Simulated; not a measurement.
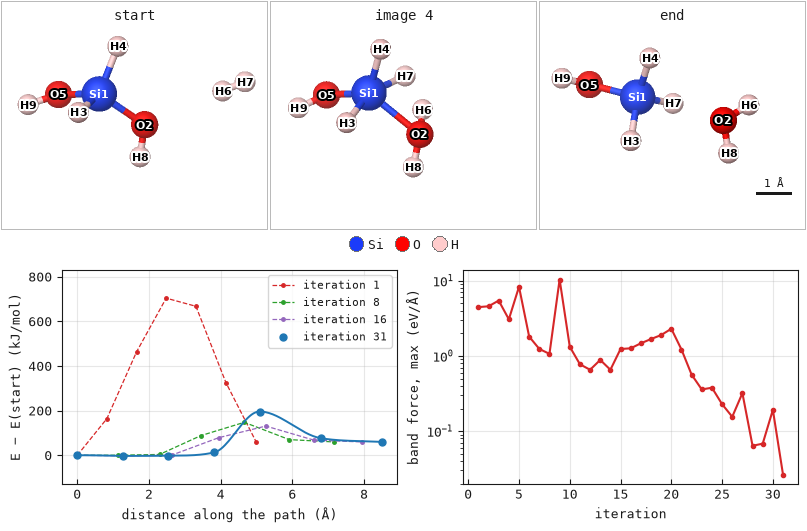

A nudged-elastic-band calculation for SiH₆O₂, made up of SiH4O2 and H₂. Images are numbered from 0 (start) to 6 (end). The plot follows the band through its iterations. The picture is a ball-and-stick view, seen at a tilt.

These are results of RKS PBE0-D4/def2-SVP, not measurements.

Input file:
```yaml
crystal:
  periodic: [false, false, false]
  atoms:
    - {symbol: Si, position_ang: [-0.813447, -0.440812, -0.236459]}
    - {symbol: O, position_ang: [0.813812, -0.289383, -0.130177]}
    - {symbol: H, position_ang: [-1.204423, -1.798632, -0.710884]}
    - {symbol: H, position_ang: [-1.292994, -0.179947, 1.135430]}
    - {symbol: O, position_ang: [-1.443749, 0.657222, -1.284291]}
    - {symbol: H, position_ang: [2.105654, 0.875852, 1.809391]}
    - {symbol: H, position_ang: [2.486936, 1.219266, 2.353357]}
    - {symbol: H, position_ang: [1.329797, -0.367859, -0.933779]}
    - {symbol: H, position_ang: [-1.981585, 0.324293, -2.002589]}
basis:
  gaussian: {orbitals: def2-SVP}
hamiltonian: {xc: pbe0, dispersion: d4}
neb:
  images: 5
  climbing: true
  max_iterations: 40
  initial_path: idpp
  final_atoms:
    - {symbol: Si, position_ang: [-0.624686, 0.415289, -0.084983]}
    - {symbol: O, position_ang: [1.657691, -1.266513, 0.361090]}
    - {symbol: H, position_ang: [-0.435432, -0.465236, -1.268216]}
    - {symbol: H, position_ang: [-0.894669, -0.406168, 1.122298]}
    - {symbol: O, position_ang: [-1.884972, 1.457303, -0.356134]}
    - {symbol: H, position_ang: [2.212272, -0.878585, 1.042366]}
    - {symbol: H, position_ang: [0.536561, 1.312269, 0.110843]}
    - {symbol: H, position_ang: [2.184775, -1.239928, -0.441178]}
    - {symbol: H, position_ang: [-2.751542, 1.071571, -0.486086]}
```

Run as
```bash
dft run in.yaml --threads 2 --pin off --events-out ev --progress --plain --max-ram 4352MiB
```

### How did the profile develop, and is the result final?

The run is converged, with reservations. The band converged in 31 iterations. The largest component of the band force went from 4.5 to 0.026 eV/Å. The climbing image converged on the top of the path. The largest force component is 0.58 eV/Å at the start and 0.45 eV/Å at the end; unless such forces sit on atoms held in place, that end is no minimum, and the barrier measured from it can be far off. The first iteration put the highest image at 704.3 kJ/mol. The energy climbs by 196.4 kJ/mol to image 4 and then falls by 136.4 kJ/mol, so the end point sits at +60.0 kJ/mol. Image 1 lies below both ends, at −2.6 kJ/mol, so an end isn't at the bottom of its valley.

Limits of the set-up: the start holds two separate molecules, 2.6 Å apart at their closest, whose relative position is a soft coordinate.

The run took of the order of 6 core-minutes on a shared host.
